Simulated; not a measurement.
## Run report: SiNH4O, geometry relaxation

The run: geometry relaxation of SiNH4O, multiplicity 2, SMILES N[SiH]O. Method and program: HF/3-21G, UHF.

The geometry comes from this level: PBE0-D4/def2-TZVP. Figures and captions count atoms from 1; the log counts them from 0 in places.

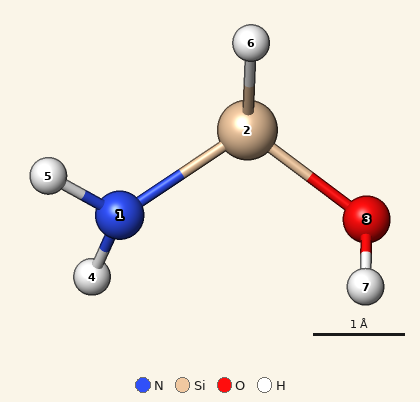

The structure as given in the input (ball-and-stick view, seen at a tilt; atoms are numbered from 1 in the order of the input). Bond lengths as drawn: H–N 1.01 Å, H–O 0.96 Å, H–Si 1.50 Å, N–Si 1.72 Å and O–Si 1.65 Å.

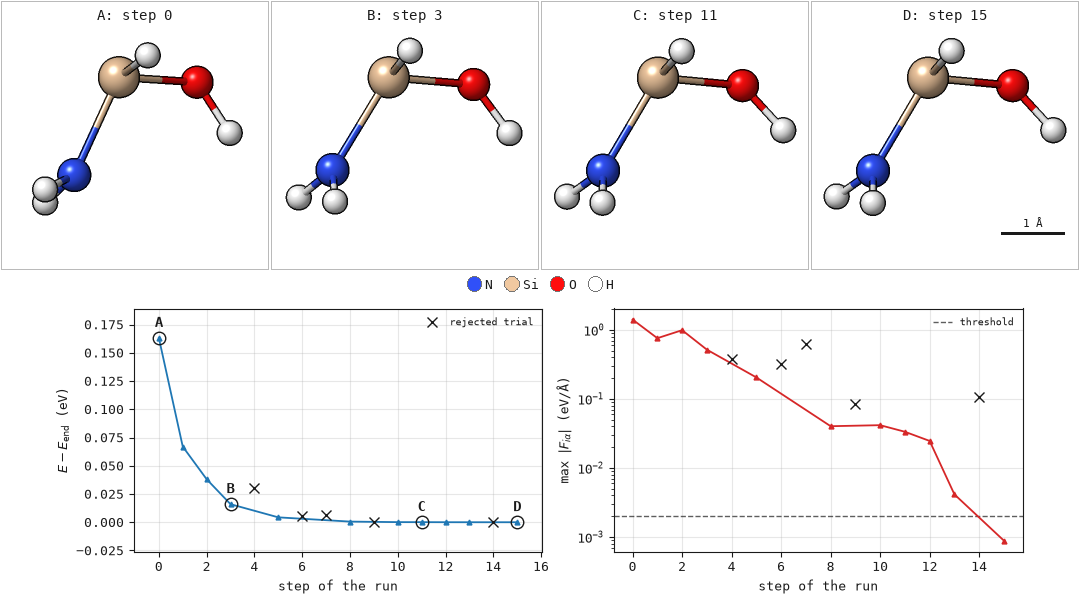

Frames of the relaxation (ball-and-stick view, seen at a tilt) above the curves, on which the letters mark them (the first geometry is step 0 here and step 1 in the log).

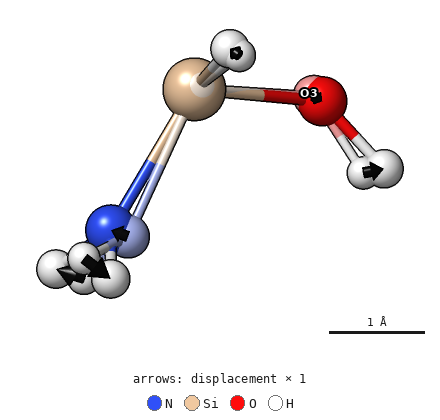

Start (faint) and end (solid) with the displacements as black arrows, at true length (ball-and-stick view, seen at a tilt). The two geometries are laid on each other by the best rigid fit. The atom that moves furthest after the best rigid fit is H5 (0.35 Å). Largest moves by element: H 0.35 Å, N 0.19 Å, O 0.11 Å, Si 0.06 Å. Among the contacts that change: Si2–O3 1.649 → 1.677 Å, N1–Si2 1.723 → 1.737 Å, N1–H4 1.008 → 1.000 Å, Si2–H6 1.500 → 1.492 Å. Among the angles that change: Si2–O3–H7 115.8° → 126.6°, N1–Si2–O3 109.4° → 114.6°, Si2–N1–H5 118.7° → 123.1°. Over 15 geometry steps the energy falls by 0.163 eV. The largest force component goes from 1.4 to 0.00089 eV/Å. The line search rejected the trial steps at points 4, 6, 7, 9, 14 (counted from 0) and went back. (Atoms are counted from 1 in the order of the input.)

The input and output of the run follow.

## The input
```yaml
crystal:
  periodic: [false, false, false]
  atoms:
    - {symbol: N, position_ang: [-0.694900, 0.548300, -0.575200]}
    - {symbol: Si, position_ang: [0.293100, 0.159000, 0.781300]}
    - {symbol: O, position_ang: [1.622900, -0.672400, 0.270300]}
    - {symbol: H, position_ang: [-0.355900, 1.168100, -1.294800]}
    - {symbol: H, position_ang: [-1.685800, 0.673200, -0.432900]}
    - {symbol: H, position_ang: [-0.599100, -0.661900, 1.664700]}
    - {symbol: H, position_ang: [1.480900, -1.282400, -0.459000]}
basis:
  gaussian: {orbitals: 3-21G.json}
total_charge: 0
magnetization: {spin_polarized: true, initial_magnetization: 1}
hamiltonian: {xc: hf}
relax: {f_tol: 0.002}
output: {orbitals: {seedname: orbitals}}
```

Launch command:
```bash
dft run input.yaml --threads 1 --pin off --max-ram 3480MiB --events-out events.jsonl --progress --plain --runs-dir runs
```

## What the program printed
```
The last accepted step is kept in runs//last_step.txt (removed where the run ends without a failure and the disk answers)
Functional definition: HF
  name "HF"
  exchange = exact_x
  correlation = 0
473 factors; integrals over basis functions are off by at most 3.0e-4 eV
mean field evaluation 1: about -11380.6779 eV, gradient 2.5e1 eV
mean field evaluation 2: about -11380.8148 eV, gradient 2.6e1 eV
mean field evaluation 4: about -11383.4021 eV, gradient 1.7e0 eV
mean field evaluation 8: about -11383.4446 eV, gradient 3.0e-1 eV
mean field -11383.44654585 eV, -418.3339445827 hartree, gradient 2.9e-5 eV, S^2 0.753384; 0 other end points of the search recorded, 0 dependent functions left out
the calculation of the forces begins
reference -11383.44654585 eV, -418.3339445827 hartree; 17, 16 occupied and 22, 23 virtual orbitals, 473 factors
relax step   1: F+E_penalty+E_count = -11383.44654585 eV  Δ(F+E_penalty+E_count) = +0.000e0 eV  max|allowed force component| = 1.413e0 eV/Å  Δτ_max = 0.0000 Å  (40 SCF iters, accepted)
these checks for a lower state are left out or cut short: starts, cluster_reference, orbital_swaps, neighbouring_geometries, increment
473 factors; integrals over basis functions are off by at most 3.0e-4 eV
mean field evaluation 16: about -11383.2687 eV, gradient 3.3e0 eV
mean field -11383.54268098 eV, -418.3374774838 hartree, gradient 1.2e-5 eV, S^2 0.753276; 0 other end points of the search recorded, 0 dependent functions left out
[... from here on the field's lines of each further geometry are left out, up to the last ...]
relax step   2: F+E_penalty+E_count = -11383.54268098 eV  Δ(F+E_penalty+E_count) = -9.614e-2 eV  max|allowed force component| = 7.587e-1 eV/Å  Δτ_max = 0.0826 Å  (41 SCF iters, accepted)
relax step   3: F+E_penalty+E_count = -11383.57154971 eV  Δ(F+E_penalty+E_count) = -2.887e-2 eV  max|allowed force component| = 9.912e-1 eV/Å  Δτ_max = 0.1001 Å  (41 SCF iters, accepted)
relax step   4: F+E_penalty+E_count = -11383.59365768 eV  Δ(F+E_penalty+E_count) = -2.211e-2 eV  max|allowed force component| = 5.179e-1 eV/Å  Δτ_max = 0.2000 Å  (38 SCF iters, accepted)
relax step   5: F+E_penalty+E_count = -11383.57926022 eV  Δ(F+E_penalty+E_count) = +1.440e-2 eV  max|allowed force component| = 3.770e-1 eV/Å  Δτ_max = 0.1552 Å  (38 SCF iters, rejected (line search))
relax step   6: F+E_penalty+E_count = -11383.60530506 eV  Δ(F+E_penalty+E_count) = -1.165e-2 eV  max|allowed force component| = 2.050e-1 eV/Å  Δτ_max = 0.0761 Å  (39 SCF iters, accepted)
relax step   7: F+E_penalty+E_count = -11383.60383858 eV  Δ(F+E_penalty+E_count) = +1.466e-3 eV  max|allowed force component| = 3.174e-1 eV/Å  Δτ_max = 0.0907 Å  (40 SCF iters, rejected (line search))
relax step   8: F+E_penalty+E_count = -11383.60352020 eV  Δ(F+E_penalty+E_count) = +1.785e-3 eV  max|allowed force component| = 6.153e-1 eV/Å  Δτ_max = 0.0440 Å  (40 SCF iters, rejected (line search))
relax step   9: F+E_penalty+E_count = -11383.60906601 eV  Δ(F+E_penalty+E_count) = -3.761e-3 eV  max|allowed force component| = 4.028e-2 eV/Å  Δτ_max = 0.0214 Å  (39 SCF iters, accepted)
relax step  10: F+E_penalty+E_count = -11383.60903074 eV  Δ(F+E_penalty+E_count) = +3.527e-5 eV  max|allowed force component| = 8.504e-2 eV/Å  Δτ_max = 0.0469 Å  (40 SCF iters, rejected (line search))
relax step  11: F+E_penalty+E_count = -11383.60954076 eV  Δ(F+E_penalty+E_count) = -4.748e-4 eV  max|allowed force component| = 4.168e-2 eV/Å  Δτ_max = 0.0226 Å  (40 SCF iters, accepted)
relax step  12: F+E_penalty+E_count = -11383.60955643 eV  Δ(F+E_penalty+E_count) = -1.567e-5 eV  max|allowed force component| = 3.346e-2 eV/Å  Δτ_max = 0.0057 Å  (40 SCF iters, accepted)
relax step  13: F+E_penalty+E_count = -11383.60961551 eV  Δ(F+E_penalty+E_count) = -5.908e-5 eV  max|allowed force component| = 2.463e-2 eV/Å  Δτ_max = 0.0075 Å  (41 SCF iters, accepted)
relax step  14: F+E_penalty+E_count = -11383.60963417 eV  Δ(F+E_penalty+E_count) = -1.866e-5 eV  max|allowed force component| = 4.143e-3 eV/Å  Δτ_max = 0.0036 Å  (41 SCF iters, accepted)
relax step  15: F+E_penalty+E_count = -11383.60903375 eV  Δ(F+E_penalty+E_count) = +6.004e-4 eV  max|allowed force component| = 1.061e-1 eV/Å  Δτ_max = 0.0070 Å  (41 SCF iters, rejected (line search))
the calculation of the forces begins
reference -11383.60963634 eV, -418.3399380477 hartree; 17, 16 occupied and 22, 23 virtual orbitals, 473 factors
relax step  16: F+E_penalty+E_count = -11383.60963634 eV  Δ(F+E_penalty+E_count) = -2.170e-6 eV  max|allowed force component| = 8.849e-4 eV/Å  Δτ_max = 0.0005 Å  (41 SCF iters, accepted)
473 factors; integrals over basis functions are off by at most 3.6e-4 eV
mean field evaluation 160: about -11380.7796 eV, gradient 2.6e1 eV
mean field -11383.60963634 eV, -418.3399380477 hartree, gradient 1.0e-5 eV, S^2 0.752152; 1 other end points of the search recorded, 0 dependent functions left out
the calculation of the forces begins
reference -11383.60963634 eV, -418.3399380477 hartree; 17, 16 occupied and 22, 23 virtual orbitals, 473 factors
Total energy: -11383.60963634 eV, -418.3399380477 hartree
Atom 0 at    -0.727991     0.727553    -0.515544 Å, force    -0.000794     0.000727    -0.000154 eV/Å
Atom 1 at     0.330696     0.189099     0.751728 Å, force     0.000885    -0.000665    -0.000458 eV/Å
Atom 2 at     1.601750    -0.775379     0.235256 Å, force    -0.000838     0.000276     0.000539 eV/Å
Atom 3 at    -0.483667     1.435563    -1.177759 Å, force     0.000074    -0.000055    -0.000061 eV/Å
Atom 4 at    -1.660409     0.382559    -0.632960 Å, force     0.000327    -0.000235     0.000245 eV/Å
Atom 5 at    -0.555439    -0.539946     1.704817 Å, force    -0.000064     0.000047    -0.000028 eV/Å
Atom 6 at     1.556260    -1.487549    -0.411138 Å, force     0.000409    -0.000095    -0.000082 eV/Å
Dipole moment:    -0.349695    -0.001387    -0.358142 e Å
```

## Trajectory as extended XYZ (Å, eV, eV/Å), 16 frames, from step=1 to step=16
```
7
Properties=species:S:1:pos:R:3:forces:R:3 step=1 energy=-11383.44655
N    -0.6949    0.5483   -0.5752   -0.6395   1.0126  -0.5429
Si    0.2931    0.1590    0.7813   -0.5390   0.3679   1.4128
O     1.6229   -0.6724    0.2703    0.6738  -0.5202  -0.4235
H    -0.3559    1.1681   -1.2948   -0.1000  -0.2847  -0.0113
H    -1.6858    0.6732   -0.4329    0.1511  -0.2892  -0.1943
H    -0.5991   -0.6619    1.6647    0.0285   0.0928   0.0162
H     1.4809   -1.2824   -0.4590    0.4251  -0.3792  -0.2570
7
Properties=species:S:1:pos:R:3:forces:R:3 step=2 energy=-11383.54268
N    -0.6944    0.6175   -0.5533   -0.7587   0.3269   0.0327
Si    0.2970    0.1545    0.8018   -0.1995   0.3847   0.3409
O     1.6280   -0.6958    0.2579    0.0677  -0.3712  -0.2762
H    -0.3678    1.2078   -1.2993   -0.0619  -0.1690   0.1284
H    -1.7083    0.6100   -0.4811    0.6568  -0.1054  -0.1502
H    -0.5998   -0.6417    1.6987   -0.0006   0.0176  -0.0841
H     1.5065   -1.3204   -0.4702    0.2962  -0.0836   0.0085
7
Properties=species:S:1:pos:R:3:forces:R:3 step=3 energy=-11383.57155
N    -0.6966    0.6852   -0.5168   -0.8734  -0.1548   0.2073
Si    0.3192    0.1830    0.8157    0.0020  -0.1249  -0.4448
O     1.6247   -0.7285    0.2501   -0.2747   0.0083  -0.0050
H    -0.3938    1.2520   -1.2845    0.0037   0.0117   0.0702
H    -1.7058    0.5179   -0.5203    0.9912   0.1342  -0.0082
H    -0.6042   -0.6117    1.6812    0.0236   0.0505   0.0577
H     1.5177   -1.3661   -0.4710    0.1277   0.0750   0.1228
7
Properties=species:S:1:pos:R:3:forces:R:3 step=4 energy=-11383.59366
N    -0.7246    0.7380   -0.5045    0.5179  -0.1905   0.1290
Si    0.3297    0.1769    0.7608   -0.0356   0.3794   0.2244
O     1.6032   -0.7934    0.2559   -0.1656  -0.0304  -0.0985
H    -0.4610    1.4082   -1.1989   -0.1427  -0.0187   0.0495
H    -1.6362    0.3548   -0.6127   -0.3470   0.0523  -0.1948
H    -0.5811   -0.5211    1.7152    0.0510  -0.0657  -0.0631
H     1.5312   -1.4315   -0.4613    0.1220  -0.1265  -0.0465
7
Properties=species:S:1:pos:R:3:forces:R:3 step=5 energy=-11383.57926 accepted=F
N    -0.6960    0.7122   -0.5370   -0.2759   0.0098   0.3770
Si    0.3547    0.2151    0.7530   -0.1620  -0.1999  -0.3618
O     1.5966   -0.7628    0.2038    0.2234  -0.1222   0.1777
H    -0.5393    1.5076   -1.1090    0.1274   0.2222  -0.3094
H    -1.6022    0.3058   -0.6659   -0.0051   0.0211  -0.0442
H    -0.5527   -0.5163    1.6818    0.0728  -0.0216   0.1571
H     1.5001   -1.5297   -0.3723    0.0195   0.0906   0.0035
7
Properties=species:S:1:pos:R:3:forces:R:3 step=6 energy=-11383.60530
N    -0.7145    0.7165   -0.5306   -0.0443   0.0982   0.0302
Si    0.3372    0.1906    0.7507    0.0052   0.0304  -0.0472
O     1.6057   -0.7877    0.2474   -0.0725  -0.0721  -0.0869
H    -0.4998    1.4642   -1.1651   -0.0497  -0.2050   0.1031
H    -1.6449    0.3546   -0.6321    0.0877   0.0894  -0.0796
H    -0.5597   -0.5245    1.7044    0.0174  -0.0103   0.0037
H     1.5373   -1.4819   -0.4204    0.0562   0.0694   0.0766
7
Properties=species:S:1:pos:R:3:forces:R:3 step=7 energy=-11383.60384 accepted=F
N    -0.7343    0.7471   -0.5038   -0.2950   0.0358  -0.3174
Si    0.3272    0.1849    0.7368    0.2663   0.0209   0.1885
O     1.6172   -0.7489    0.2086   -0.0513  -0.2566  -0.1410
H    -0.4984    1.4343   -1.1902    0.1047   0.0359   0.0557
H    -1.6715    0.4111   -0.6114   -0.0079  -0.0381   0.0472
H    -0.5589   -0.5636    1.6730   -0.0034  -0.0495   0.0049
H     1.5799   -1.5330   -0.3587   -0.0134   0.2517   0.1621
7
Properties=species:S:1:pos:R:3:forces:R:3 step=8 energy=-11383.60352 accepted=F
N    -0.7229    0.7273   -0.5155   -0.0415   0.0185  -0.0294
Si    0.3334    0.1898    0.7533    0.0625  -0.0365  -0.0098
O     1.6054   -0.7747    0.2327   -0.0315   0.6153   0.5325
H    -0.4843    1.4291   -1.1866    0.0311  -0.0048   0.0240
H    -1.6581    0.3867   -0.6216   -0.0147  -0.0082  -0.0001
H    -0.5573   -0.5490    1.6946   -0.0013   0.0110   0.0140
H     1.5450   -1.4772   -0.4026   -0.0046  -0.5953  -0.5312
7
Properties=species:S:1:pos:R:3:forces:R:3 step=9 energy=-11383.60907
N    -0.7224    0.7274   -0.5177   -0.0403  -0.0177   0.0234
Si    0.3343    0.1917    0.7527    0.0188  -0.0054  -0.0188
O     1.6035   -0.7789    0.2383   -0.0383   0.0128   0.0003
H    -0.4918    1.4460   -1.1731    0.0175  -0.0100   0.0037
H    -1.6495    0.3672   -0.6359    0.0100   0.0235  -0.0161
H    -0.5560   -0.5354    1.7032    0.0061   0.0009   0.0072
H     1.5432   -1.4860   -0.4131    0.0262  -0.0040   0.0004
7
Properties=species:S:1:pos:R:3:forces:R:3 step=10 energy=-11383.60903 accepted=F
N    -0.7276    0.7231   -0.5142    0.0677   0.0500  -0.0445
Si    0.3294    0.1878    0.7556   -0.0850  -0.0064   0.0688
O     1.6004   -0.7742    0.2415    0.0566  -0.0373  -0.0461
H    -0.4701    1.4106   -1.1940   -0.0258  -0.0152   0.0241
H    -1.6699    0.4031   -0.6138   -0.0318  -0.0211  -0.0019
H    -0.5634   -0.5475    1.7010    0.0177   0.0290  -0.0105
H     1.5624   -1.4712   -0.4217    0.0007   0.0009   0.0101
7
Properties=species:S:1:pos:R:3:forces:R:3 step=11 energy=-11383.60954
N    -0.7268    0.7265   -0.5164   -0.0417  -0.0091  -0.0092
Si    0.3293    0.1869    0.7524    0.0257   0.0257   0.0081
O     1.6026   -0.7749    0.2356   -0.0172   0.0019   0.0095
H    -0.4824    1.4331   -1.1803    0.0104  -0.0057   0.0124
H    -1.6616    0.3857   -0.6312    0.0187   0.0021   0.0026
H    -0.5567   -0.5405    1.7073   -0.0001  -0.0047  -0.0157
H     1.5567   -1.4848   -0.4130    0.0040  -0.0102  -0.0077
7
Properties=species:S:1:pos:R:3:forces:R:3 step=12 energy=-11383.60956
N    -0.7277    0.7267   -0.5143   -0.0053   0.0220  -0.0227
Si    0.3312    0.1903    0.7533   -0.0130  -0.0335  -0.0063
O     1.6016   -0.7743    0.2357    0.0095  -0.0017  -0.0038
H    -0.4809    1.4298   -1.1810   -0.0033  -0.0022   0.0037
H    -1.6626    0.3867   -0.6286    0.0115  -0.0025   0.0087
H    -0.5575   -0.5420    1.7018    0.0041   0.0067   0.0112
H     1.5571   -1.4853   -0.4124   -0.0035   0.0112   0.0093
7
Properties=species:S:1:pos:R:3:forces:R:3 step=13 energy=-11383.60962
N    -0.7283    0.7280   -0.5158    0.0035  -0.0043   0.0128
Si    0.3308    0.1892    0.7513   -0.0246   0.0131   0.0001
O     1.6017   -0.7735    0.2339    0.0210  -0.0150  -0.0053
H    -0.4837    1.4360   -1.1779   -0.0005   0.0023  -0.0027
H    -1.6608    0.3833   -0.6331   -0.0002   0.0001  -0.0005
H    -0.5542   -0.5419    1.7042   -0.0008   0.0043  -0.0028
H     1.5558   -1.4893   -0.4083    0.0016  -0.0005  -0.0016
7
Properties=species:S:1:pos:R:3:forces:R:3 step=14 energy=-11383.60963
N    -0.7279    0.7278   -0.5153   -0.0017  -0.0017  -0.0008
Si    0.3306    0.1889    0.7519    0.0019   0.0041   0.0001
O     1.6018   -0.7751    0.2349   -0.0018  -0.0012   0.0020
H    -0.4834    1.4354   -1.1779    0.0004   0.0004   0.0010
H    -1.6601    0.3822   -0.6332   -0.0006   0.0006   0.0001
H    -0.5556   -0.5399    1.7052    0.0008  -0.0012  -0.0016
H     1.5559   -1.4874   -0.4113    0.0011  -0.0009  -0.0008
7
Properties=species:S:1:pos:R:3:forces:R:3 step=15 energy=-11383.60903 accepted=F
N    -0.7276    0.7256   -0.5165    0.0016   0.0358  -0.0012
Si    0.3330    0.1944    0.7522   -0.0263  -0.1061  -0.0254
O     1.5991   -0.7790    0.2401    0.0290   0.0241  -0.0171
H    -0.4847    1.4354   -1.1772   -0.0065   0.0017  -0.0157
H    -1.6616    0.3828   -0.6315    0.0235  -0.0022   0.0090
H    -0.5530   -0.5412    1.6996   -0.0127   0.0282   0.0356
H     1.5560   -1.4862   -0.4123   -0.0087   0.0184   0.0149
7
Properties=species:S:1:pos:R:3:forces:R:3 step=16 energy=-11383.60964
N    -0.7280    0.7276   -0.5155   -0.0008   0.0007  -0.0002
Si    0.3307    0.1891    0.7517    0.0009  -0.0007  -0.0005
O     1.6018   -0.7754    0.2353   -0.0008   0.0003   0.0005
H    -0.4837    1.4356   -1.1778    0.0001  -0.0001  -0.0001
H    -1.6604    0.3826   -0.6330    0.0003  -0.0002   0.0002
H    -0.5554   -0.5399    1.7048   -0.0001   0.0000   0.0000
H     1.5563   -1.4875   -0.4111    0.0004  -0.0001  -0.0001
```

## Summary

- outcome: converged
- total energy: −418.339938 hartree
- basis functions: 39
- largest force: 0.001 eV/Å
- ⟨S²⟩: 0.752
- SCF solution under orbital rotations: stable
- HOMO (either spin): −8.36 eV
- LUMO (either spin): 2.04 eV
- dipole moment: 2.40 D
- hardware: 1 thread of Intel Xeon (Granite Rapids), 16 GiB of memory available, shared host
- wall time: 6 s
- peak memory: 0.12 GiB
